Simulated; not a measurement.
# B on Ti(0001): change of the work function, part 2 of 4

Aim: the work function of Ti(0001) at several coverages of B (fcc site), and the dipole that each adsorbate carries.

Plane-wave DFT, PBE, built-in PAW.

So far, work function, upper face (eV): step 2 (the clean slab) 4.37.

## Step 3: Adsorbate added, k-mesh 4×4×1, coverage 0.111 ML

System of this step: B/Ti(0001). The cell holds 37 atoms: 36 Ti and 1 B. Its edges and angles: a = 8.850 Å, b = 8.850 Å, c = 26.769 Å, α = 90.0°, β = 90.0°, γ = 60.0°. Vacuum lies along c.

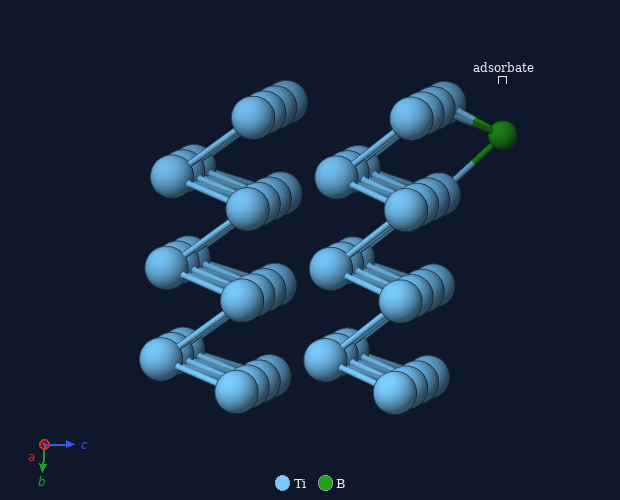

The cell of this step (titanium blue, boron green). Bonds to atoms that aren't drawn are left out. Some periodic images of atoms are drawn too.

The clean slab as it ended is repeated in the plane and the adsorbate is set on one face; the cell's size fixes the coverage, and the k-mesh shrinks with it to keep the sampling density about even. Adsorbate and upper layers relax, since the dipole depends on the height.

Input file input.yaml:

```yaml
crystal:
  lattice:
    - [8.8500000001, 0.0, 0.0]
    - [4.425, 7.6643248235, 0.0]
    - [0.0, 0.0, 26.7693427757]
  atoms:
    - { symbol: Ti, position: [0.2222222222, 0.2222222222, 0.3362054898] }
    - { symbol: Ti, position: [0.0, 0.0, 0.4237048363] }
    - { symbol: Ti, position: [0.2222222222, 0.2222222222, 0.5137445445] }
    - { symbol: Ti, position: [0.0, 0.0, 0.5947579219] }
    - { symbol: Ti, position: [0.2222222222, 0.5555555556, 0.3362054898] }
    - { symbol: Ti, position: [0.0, 0.3333333333, 0.4237048363] }
    - { symbol: Ti, position: [0.2222222222, 0.5555555556, 0.5137445445] }
    - { symbol: Ti, position: [0.0, 0.3333333333, 0.5947579219] }
    - { symbol: Ti, position: [0.2222222222, 0.8888888889, 0.3362054898] }
    - { symbol: Ti, position: [0.0, 0.6666666667, 0.4237048363] }
    - { symbol: Ti, position: [0.2222222222, 0.8888888889, 0.5137445445] }
    - { symbol: Ti, position: [0.0, 0.6666666667, 0.5947579219] }
    - { symbol: Ti, position: [0.5555555556, 0.2222222222, 0.3362054898] }
    - { symbol: Ti, position: [0.3333333333, 0.0, 0.4237048363] }
    - { symbol: Ti, position: [0.5555555556, 0.2222222222, 0.5137445445] }
    - { symbol: Ti, position: [0.3333333333, 0.0, 0.5947579219] }
    - { symbol: Ti, position: [0.5555555556, 0.5555555556, 0.3362054898] }
    - { symbol: Ti, position: [0.3333333333, 0.3333333333, 0.4237048363] }
    - { symbol: Ti, position: [0.5555555556, 0.5555555556, 0.5137445445] }
    - { symbol: Ti, position: [0.3333333333, 0.3333333333, 0.5947579219] }
    - { symbol: Ti, position: [0.5555555556, 0.8888888889, 0.3362054898] }
    - { symbol: Ti, position: [0.3333333333, 0.6666666667, 0.4237048363] }
    - { symbol: Ti, position: [0.5555555556, 0.8888888889, 0.5137445445] }
    - { symbol: Ti, position: [0.3333333333, 0.6666666667, 0.5947579219] }
    - { symbol: Ti, position: [0.8888888889, 0.2222222222, 0.3362054898] }
    - { symbol: Ti, position: [0.6666666667, 0.0, 0.4237048363] }
    - { symbol: Ti, position: [0.8888888889, 0.2222222222, 0.5137445445] }
    - { symbol: Ti, position: [0.6666666667, 0.0, 0.5947579219] }
    - { symbol: Ti, position: [0.8888888889, 0.5555555556, 0.3362054898] }
    - { symbol: Ti, position: [0.6666666667, 0.3333333333, 0.4237048363] }
    - { symbol: Ti, position: [0.8888888889, 0.5555555556, 0.5137445445] }
    - { symbol: Ti, position: [0.6666666667, 0.3333333333, 0.5947579219] }
    - { symbol: Ti, position: [0.8888888889, 0.8888888889, 0.3362054898] }
    - { symbol: Ti, position: [0.6666666667, 0.6666666667, 0.4237048363] }
    - { symbol: Ti, position: [0.8888888889, 0.8888888889, 0.5137445445] }
    - { symbol: Ti, position: [0.6666666667, 0.6666666667, 0.5947579219] }
    - { symbol: B, position: [0.1111111111, 0.1111111111, 0.6637945102] }
kpoints:
  mp_grid: { grid: [4, 4, 1] }
hamiltonian:
  xc: pbe
scf:
  occupations: { method: fermi_dirac, width: 0.1 }
  convergence: { dr2_threshold: 1.0e-08 }
efield:
  axis: 3
  dipole_correction: true
  ramp_position: 0.97
  ramp_width: 0.06
relax:
  f_tol: 0.02
  max_steps: 60
  constraints:
    - { sites: [0, 1, 4, 5, 8, 9, 12, 13, 16, 17, 20, 21, 24, 25, 28, 29, 32, 33] }
output:
  write_potential: true
  write_density: true
  volumetric_format: npy
```

The run is started by

```
dft run input.yaml --threads 4 --pin off --max-ram 16384MiB --backend cpu --events-out ev --progress --plain --runs-dir out
```

Numbers of over 12 decimals in the logs are rounded to 6 here.

The program printed:

```text
[...]
Crystal: 37 atoms, lattice volume = 1815.745 Å³
Basis set: ecut = 420 eV, 35495 PW (Γ), exchange–correlation on 120×120×360 points (8 copies of the dense FFT grid, shifted against one another)
Bands: 261, of which v1, the nominal top of the filled ones, is band 218 counted from 1 (217 counted from 0)
Symmetry: 6 space group operations
[...]
k-points: 4 of 16 (time reversal used)
[...]
SCF iter   1: F=—  HF=-90125.951265 eV  |F-HF|=—  |Δ(HF+E_count)|=         —  Δρ=7.39e-3  dr2=1.76e1  ethr=1.77e-3  p=-0.120 e·Å  D=-1.19e-2 V/Å  ΔV_dip=0.32 eV  dr2_dipole=7.45e0  V_vac-E_F(+/−)=4.44/4.12 eV  ⟨swp⟩=10.2  Hψ=5162  notcnv=0
[...]
SCF iter  11: F=-90125.807913 eV  HF=-90125.807913 eV  |F-HF|=5.82e-10  |Δ(HF+E_count)|=   1.25e-8  Δρ=2.38e-7  dr2=3.90e-9  ethr=2.30e-12  p=-0.143 e·Å  D=-1.43e-2 V/Å  ΔV_dip=0.38 eV  dr2_dipole=8.33e-10  V_vac-E_F(+/−)=4.80/4.41 eV  ⟨swp⟩=10.5  Hψ=6006  notcnv=0
SCF 1 converged in 11 iterations: F = -90125.807913 eV  dr2 = 3.90e-9
[...]
relax step   1: F+E_penalty+E_count = -90125.80791271 eV  Δ(F+E_penalty+E_count) = +0.000e0 eV  max|allowed force component| = 2.763e0 eV/Å  Δτ_max = 0.0000 Å  (11 SCF iters, accepted)
[...]
SCF iter   1: F=—  HF=-90126.819012 eV  |F-HF|=—  |Δ(HF+E_count)|=         —  Δρ=6.06e-3  dr2=4.02e0  ethr=8.36e-4  p=-0.143 e·Å  D=-1.43e-2 V/Å  ΔV_dip=0.38 eV  dr2_dipole=4.85e-1  V_vac-E_F(+/−)=4.80/4.42 eV  ⟨swp⟩=1.8  Hψ=3058  notcnv=0
[...]
eigensolver tolerance schedule calibrated: the retry pair's looser diagonalisation under-reported the residual by θ = 0.10 (0.17/decade); ethr = c·dr2/N_el runs at the constant in force after the calibration composes with the one it found (an armed cap, an earlier calibration), c = 3.5e-2
[...]
SCF iter   2: F=—  HF=-90126.539645 eV  |F-HF|=—  |Δ(HF+E_count)|=   2.79e-1  Δρ=3.31e-3  dr2=7.51e-1  ethr=3.27e-4  p=-0.144 e·Å  D=-1.43e-2 V/Å  ΔV_dip=0.38 eV  dr2_dipole=1.06e-1  V_vac-E_F(+/−)=4.79/4.41 eV  ⟨swp⟩=3.0  Hψ=1625  notcnv=0
[...]
SCF iter  10: F=-90126.503524 eV  HF=-90126.503524 eV  |F-HF|=1.77e-8  |Δ(HF+E_count)|=   1.46e-7  Δρ=3.92e-7  dr2=5.76e-9  ethr=1.00e-12  p=-0.134 e·Å  D=-1.33e-2 V/Å  ΔV_dip=0.36 eV  dr2_dipole=8.55e-10  V_vac-E_F(+/−)=4.77/4.41 eV  ⟨swp⟩=14.5  Hψ=10389  notcnv=0
SCF 2 converged in 10 iterations: F = -90126.503524 eV  dr2 = 5.76e-9
relax step   2: F+E_penalty+E_count = -90126.50352434 eV  Δ(F+E_penalty+E_count) = -6.956e-1 eV  max|allowed force component| = 1.967e0 eV/Å  Δτ_max = 0.1949 Å  (10 SCF iters, accepted)
[...]
SCF iter  10: F=-90126.787086 eV  HF=-90126.787086 eV  |F-HF|=9.33e-9  |Δ(HF+E_count)|=   7.49e-8  Δρ=3.82e-7  dr2=5.83e-9  ethr=1.09e-12  p=-0.116 e·Å  D=-1.16e-2 V/Å  ΔV_dip=0.31 eV  dr2_dipole=4.25e-10  V_vac-E_F(+/−)=4.72/4.41 eV  ⟨swp⟩=11.8  Hψ=6720  notcnv=0
SCF 3 converged in 10 iterations: F = -90126.787086 eV  dr2 = 5.83e-9
relax step   3: F+E_penalty+E_count = -90126.78708592 eV  Δ(F+E_penalty+E_count) = -2.836e-1 eV  max|allowed force component| = 3.986e-1 eV/Å  Δτ_max = 0.1948 Å  (10 SCF iters, accepted)
[...]
relax step   4: F+E_penalty+E_count = -90126.87463494 eV  Δ(F+E_penalty+E_count) = -8.755e-2 eV  max|allowed force component| = 7.345e-2 eV/Å  Δτ_max = 0.1961 Å  (10 SCF iters, accepted)
[...]
relax step   5: F+E_penalty+E_count = -90126.88360314 eV  Δ(F+E_penalty+E_count) = -8.968e-3 eV  max|allowed force component| = 4.414e-2 eV/Å  Δτ_max = 0.0444 Å  (10 SCF iters, accepted)
SCF iter   1: F=—  HF=-90126.888584 eV  |F-HF|=—  |Δ(HF+E_count)|=         —  Δρ=1.20e-3  dr2=2.68e-1  ethr=5.19e-4  p=-0.091 e·Å  D=-9.06e-3 V/Å  ΔV_dip=0.24 eV  dr2_dipole=3.89e-2  V_vac-E_F(+/−)=4.66/4.42 eV  ⟨swp⟩=2.0  Hψ=1307  notcnv=0
[...]
SCF iter   9: F=-90126.885227 eV  HF=-90126.885227 eV  |F-HF|=7.99e-9  |Δ(HF+E_count)|=   2.97e-8  Δρ=2.54e-7  dr2=3.14e-9  ethr=2.30e-12  p=-0.091 e·Å  D=-9.08e-3 V/Å  ΔV_dip=0.24 eV  dr2_dipole=1.70e-10  V_vac-E_F(+/−)=4.66/4.42 eV  ⟨swp⟩=12.5  Hψ=8173  notcnv=0
SCF 6 converged in 9 iterations: F = -90126.885227 eV  dr2 = 3.14e-9
relax step   6: F+E_penalty+E_count = -90126.88522687 eV  Δ(F+E_penalty+E_count) = -1.624e-3 eV  max|allowed force component| = 1.088e-2 eV/Å  Δτ_max = 0.0155 Å  (9 SCF iters, accepted)
NSCF: frozen V_eff on 4 k-points
[...]
SCF converged after 9 iterations
Free energy (F): -90126.885227 eV
[...]
Internal energy: -90124.654111 eV  (E = F + TS)
E sigma→0 (E₀):  -90125.769669 eV
Entropy (-TS):   -2.231116 eV (-60.300 meV/atom)
Fermi energy:    1.797718 eV
Dipole field:    D = -0.009090 V/Å  (p = -0.091214 e·Å, saw-weighted, corrected)
Work function:   Φ+ = 4.6607 eV   Φ− = 4.4174 eV
[...]
--- Forces (eV/Å), atoms counted from 1 ---
  atom   1  Ti    -0.01325507    -0.00765282     0.58768521
  atom   2  Ti     0.02310046     0.01333706    -0.61214403
  atom   3  Ti     0.00457834     0.00264330    -0.00542714
  atom   4  Ti    -0.00012546    -0.00007243    -0.00185566
  atom   5  Ti    -0.01451190     0.00837845     0.62244235
  atom   6  Ti     0.00000000    -0.02667412    -0.61214403
  atom   7  Ti    -0.00942247     0.00544007     0.00402380
  atom   8  Ti    -0.00000000     0.00014487    -0.00185566
  atom   9  Ti    -0.00000000     0.01530563     0.58768521
  atom  10  Ti     0.06401013    -0.03695627    -0.63628660
  atom  11  Ti     0.00000000    -0.00528661    -0.00542714
  atom  12  Ti    -0.00317939     0.00183562     0.00168257
  atom  13  Ti     0.00000000    -0.01675690     0.62244235
  atom  14  Ti    -0.02310046     0.01333706    -0.61214403
  atom  15  Ti     0.00000000    -0.01088013     0.00402380
  atom  16  Ti     0.00012546    -0.00007243    -0.00185566
  atom  17  Ti     0.01451190     0.00837845     0.62244235
  atom  18  Ti     0.02107559     0.01216800    -0.53969452
  atom  19  Ti     0.00942247     0.00544007     0.00402380
  atom  20  Ti     0.00107176     0.00061878    -0.00050733
  atom  21  Ti    -0.00650556     0.00375599     0.57364653
  atom  22  Ti     0.00000000    -0.02433599    -0.53969452
  atom  23  Ti    -0.00852029     0.00491919     0.00412000
  atom  24  Ti     0.00000000    -0.00123756    -0.00050733
  atom  25  Ti     0.01325507    -0.00765282     0.58768521
  atom  26  Ti    -0.00000000     0.07391253    -0.63628660
  atom  27  Ti    -0.00457834     0.00264330    -0.00542714
  atom  28  Ti     0.00000000    -0.00367125     0.00168257
  atom  29  Ti     0.00000000    -0.00751198     0.57364653
  atom  30  Ti    -0.02107559     0.01216800    -0.53969452
  atom  31  Ti     0.00000000    -0.00983839     0.00412000
  atom  32  Ti    -0.00107176     0.00061878    -0.00050733
  atom  33  Ti     0.00650556     0.00375599     0.57364653
  atom  34  Ti    -0.06401013    -0.03695627    -0.63628660
  atom  35  Ti     0.00852029     0.00491919     0.00412000
  atom  36  Ti     0.00317939     0.00183562     0.00168257
  atom  37  B     -0.00000000     0.00000000     0.00693419
  max |Σ_I F_I| component: 1.03e-5 eV/Å
--- Band table (eV) ---
  k-point 0: bands = [... 214 lower, 1.8166, 1.8166, 1.8303, 1.8368, 1.8368, 1.8883, 1.8975, 1.9027, ... 39 higher]
  k-point 1: bands = [... 214 lower, 1.7311, 1.7572, 1.7648, 1.7770, 1.8438, 1.8534, 1.8688, 1.9057, ... 39 higher]
  k-point 2: bands = [... 214 lower, 1.7379, 1.7685, 1.7685, 1.8098, 1.8205, 1.8787, 1.9302, 1.9454, ... 39 higher]
  k-point 3: bands = [... 214 lower, 1.7219, 1.7368, 1.7695, 1.7906, 1.8441, 1.8673, 1.8798, 1.9190, ... 39 higher]
--- Relaxed structure (6 steps of the walk, 6 accepted, 0 SCFs on fresh bases) ---
  F+E_penalty+E_count = -90126.88522687 eV   max|allowed force component| = 1.088e-2 eV/Å
  atoms:
    - { symbol: Ti, position: [0.222222, 0.222222, 0.336205] }
    - { symbol: Ti, position: [1.1111101403313757e-11, 1.111110140331376e-11, 0.423705] }
    - { symbol: Ti, position: [0.225000, 0.225000, 0.512851] }
    - { symbol: Ti, position: [-0.0021521, -0.0021521, 0.593764] }
    - { symbol: Ti, position: [0.222222, 0.555556, 0.336205] }
    - { symbol: Ti, position: [1.1111112030448567e-11, 0.333333, 0.423705] }
    - { symbol: Ti, position: [0.223306, 0.555013, 0.515561] }
    - { symbol: Ti, position: [-0.0021521, 0.337638, 0.593764] }
    - { symbol: Ti, position: [0.222222, 0.888889, 0.336205] }
    - { symbol: Ti, position: [-2.2222279572048365e-11, 0.666667, 0.423705] }
    - { symbol: Ti, position: [0.225000, 0.883333, 0.512851] }
    - { symbol: Ti, position: [-0.00342494, 0.668379, 0.594884] }
    - { symbol: Ti, position: [0.555556, 0.222222, 0.336205] }
    - { symbol: Ti, position: [0.333333, 1.1111101403313758e-11, 0.423705] }
    - { symbol: Ti, position: [0.555013, 0.223306, 0.515561] }
    - { symbol: Ti, position: [0.337638, -0.0021521, 0.593764] }
    - { symbol: Ti, position: [0.555556, 0.555556, 0.336205] }
    - { symbol: Ti, position: [0.333333, 0.333333, 0.423705] }
    - { symbol: Ti, position: [0.555013, 0.555013, 0.515561] }
    - { symbol: Ti, position: [0.330533, 0.330533, 0.597878] }
    - { symbol: Ti, position: [0.555556, 0.888889, 0.336205] }
    - { symbol: Ti, position: [0.333333, 0.666667, 0.423705] }
    - { symbol: Ti, position: [0.559916, 0.886709, 0.511491] }
    - { symbol: Ti, position: [0.330533, 0.672267, 0.597878] }
    - { symbol: Ti, position: [0.888889, 0.222222, 0.336205] }
    - { symbol: Ti, position: [0.666667, -2.2222234688031946e-11, 0.423705] }
    - { symbol: Ti, position: [0.883333, 0.225000, 0.512851] }
    - { symbol: Ti, position: [0.668379, -0.00342494, 0.594884] }
    - { symbol: Ti, position: [0.888889, 0.555556, 0.336205] }
    - { symbol: Ti, position: [0.666667, 0.333333, 0.423705] }
    - { symbol: Ti, position: [0.886709, 0.559916, 0.511491] }
    - { symbol: Ti, position: [0.672267, 0.330533, 0.597878] }
    - { symbol: Ti, position: [0.888889, 0.888889, 0.336205] }
    - { symbol: Ti, position: [0.666667, 0.666667, 0.423705] }
    - { symbol: Ti, position: [0.886709, 0.886709, 0.511491] }
    - { symbol: Ti, position: [0.668379, 0.668379, 0.594884] }
    - { symbol: B, position: [0.111111, 0.111111, 0.640051] }
```

Run time: 14 min. Hardware: 4 threads of Arm Neoverse V1, shared host; peak memory 7.7 GiB.

Step by step:

| step | energy less that of the first step (eV) | largest force component (eV/Å) |
| --- | --- | --- |
| 1 | 0.0000 | 2.7629 |
| 2 | -0.6956 | 1.9666 |
| 3 | -0.9792 | 0.3986 |
| 4 | -1.0667 | 0.0734 |
| 5 | -1.0757 | 0.0441 |
| 6 | -1.0773 | 0.0109 |

Forces are held to the 6 operations that the run works with; a distortion that breaks them can't arise in this run.

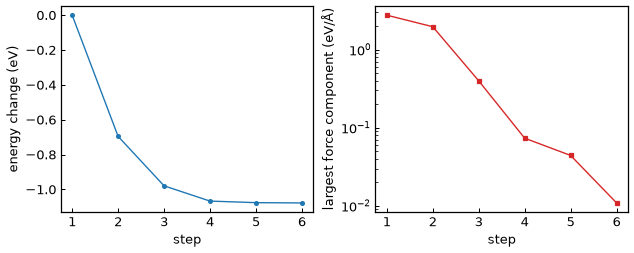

Energy and largest force along the relaxation.

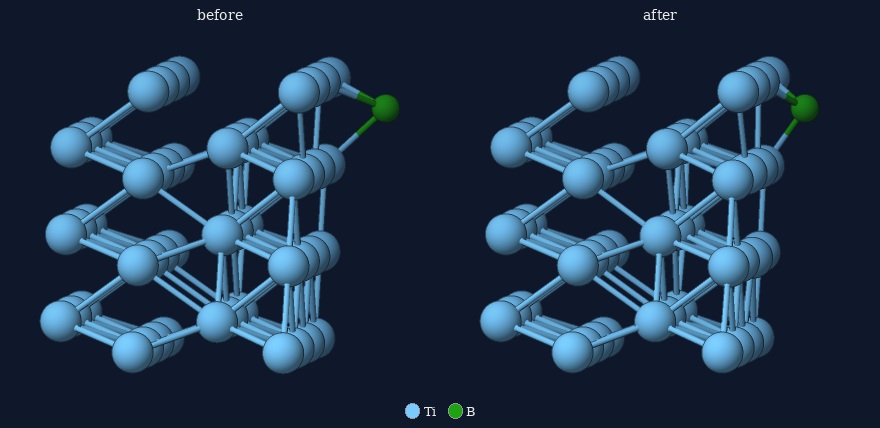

The structure before and after the relaxation, drawn at the same scale. Bonds to atoms that aren't drawn are left out.

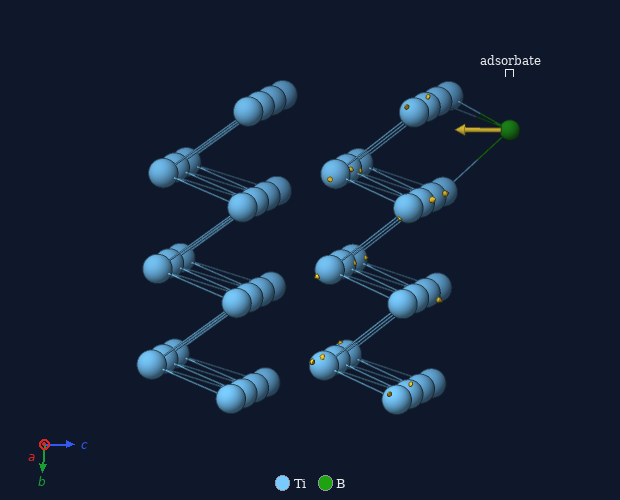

Displacements in the relaxation, exaggerated; the longest in the cell stands for 0.64 Å. Bonds to atoms that aren't drawn are left out. Some periodic images of atoms are drawn too.

The atoms that moved most (Å):

| atom | dx | dy | dz | length |
| --- | --- | --- | --- | --- |
| B37 | 0.000 | 0.000 | -0.636 | 0.636 |
| Ti32 | 0.037 | -0.021 | 0.084 | 0.094 |
| Ti20 | -0.037 | -0.021 | 0.084 | 0.094 |
| Ti24 | 0.000 | 0.043 | 0.084 | 0.094 |
| Ti31 | 0.000 | 0.033 | -0.060 | 0.069 |
| Ti35 | -0.029 | -0.017 | -0.060 | 0.069 |
| Ti23 | 0.029 | -0.017 | -0.060 | 0.069 |
| Ti15 | 0.000 | 0.008 | 0.049 | 0.049 |

The relaxed structure:

```xyz
37
Lattice="8.8500 0.0000 0.0000 4.4250 7.6643 0.0000 0.0000 0.0000 26.7693" Properties=species:S:1:pos:R:3
Ti    2.9500    1.7032    9.0000
Ti    0.0000    0.0000   11.3423
Ti    2.9869    1.7245   13.7287
Ti   -0.0286   -0.0165   15.8947
Ti    4.4250    4.2580    9.0000
Ti    1.4750    2.5548   11.3423
Ti    4.4322    4.2538   13.8012
Ti    1.4750    2.5878   15.8947
Ti    5.9000    6.8127    9.0000
Ti    2.9500    5.1095   11.3423
Ti    5.9000    6.7701   13.7287
Ti    2.9273    5.1227   15.9247
Ti    5.9000    1.7032    9.0000
Ti    2.9500    0.0000   11.3423
Ti    5.9000    1.7115   13.8012
Ti    2.9786   -0.0165   15.8947
Ti    7.3750    4.2580    9.0000
Ti    4.4250    2.5548   11.3423
Ti    7.3678    4.2538   13.8012
Ti    4.3878    2.5333   16.0048
Ti    8.8500    6.8127    9.0000
Ti    5.9000    5.1095   11.3423
Ti    8.8789    6.7960   13.6923
Ti    5.9000    5.1525   16.0048
Ti    8.8500    1.7032    9.0000
Ti    5.9000    0.0000   11.3423
Ti    8.8131    1.7245   13.7287
Ti    5.9000   -0.0262   15.9247
Ti   10.3250    4.2580    9.0000
Ti    7.3750    2.5548   11.3423
Ti   10.3250    4.2914   13.6923
Ti    7.4122    2.5333   16.0048
Ti   11.8000    6.8127    9.0000
Ti    8.8500    5.1095   11.3423
Ti   11.7711    6.7960   13.6923
Ti    8.8727    5.1227   15.9247
B     1.4750    0.8516   17.1337
```

This step gave:

```yaml
energy_at_zero_smearing: -90125.7697 eV
work_function_upper_face: 4.661 eV
work_function_lower_face: 4.417 eV
dipole_along_the_normal: -0.09121 e·Å
step_between_the_vacuum_levels: 0.2433 eV
```

Running mean over 2.342 Å of the planar mean; the ramp of the sawtooth is left out. Table of electron's electrostatic potential energy less the Fermi level by z:

| z (Å) | electron's electrostatic potential energy less the Fermi level (eV) |
| --- | --- |
| 4 | 4.42 |
| 6 | 4.23 |
| 8 | -3.13 |
| 10 | -6.59 |
| 12 | -6.43 |
| 14 | -6.87 |
| 16 | -6.92 |
| 18 | 2.87 |
| 20 | 4.64 |
| 22 | 4.66 |

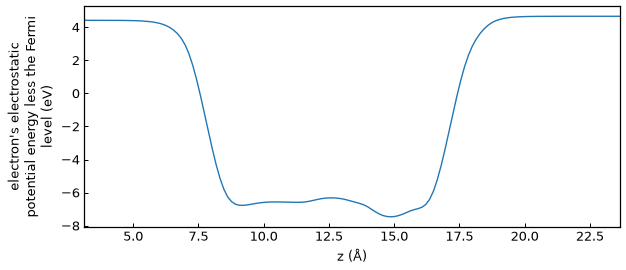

Electron's electrostatic potential energy less the Fermi level, plotted against z.

The relaxation took 6 steps and lowered the energy by 1.1 eV; the largest force on the free atoms ends at 0.011 eV/Å.

The covered face has 4.66 eV, +0.29 eV against the clean one; the bare back face has moved by -0.01 eV, a measure of how thin the slab is.

(Part 2 of 4 ends here.)

[Logs are printed without paths, hosts, clocks, repeated set-up lines and the standing remarks that a program may print on its own settings, such as how far it seeks lower states.]

[Hosts, paths, dates, database ids (printed as entryN), source tags and the programs' standing remarks are cut or masked in the printed files.]

[Maps of the electrostatic potential energy from the program leave out the sawtooth potential of an applied field or a dipole correction, so their vacuum need not be flat; planar profiles and work functions include it.]
